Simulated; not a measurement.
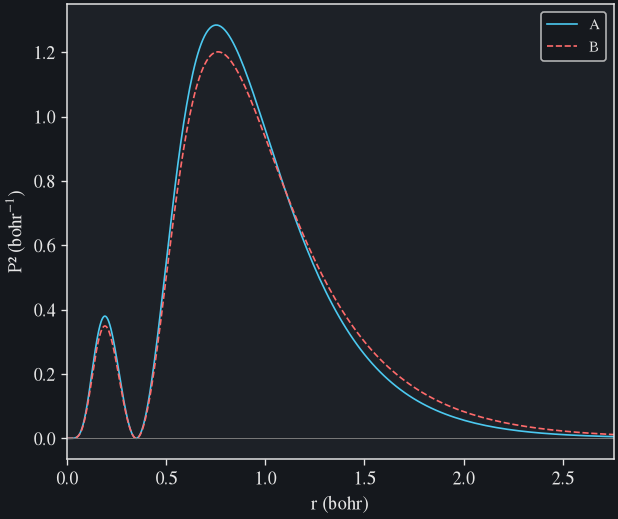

Lr⁺ (Z = 103, 102 electrons) was computed in two configurations: [Rn] 5f12 7s2 7p2; [Rn] 5f14 7p2. All numbers are computed, not measured: scalar-relativistic Kohn-Sham, SCAN, spin-unpolarised, spherical densities, finite nucleus (the in-house radial solver).

The plot shows P² of the 5f orbital in both runs (large components where relativistic).

### Which curve belongs to which run?

A is [Rn] 5f12 7s2 7p2 (⟨r⟩ = 0.932 bohr, eigenvalue −37.9 eV); B is [Rn] 5f14 7p2 (⟨r⟩ = 0.984 bohr, eigenvalue −23.9 eV). The orbital is smaller where the other electrons screen the nucleus less.

Time and hardware: of two timed runs behind this, the shorter took 0.25 s of wall time and the longer 0.33 s, on one thread (processor not recorded).
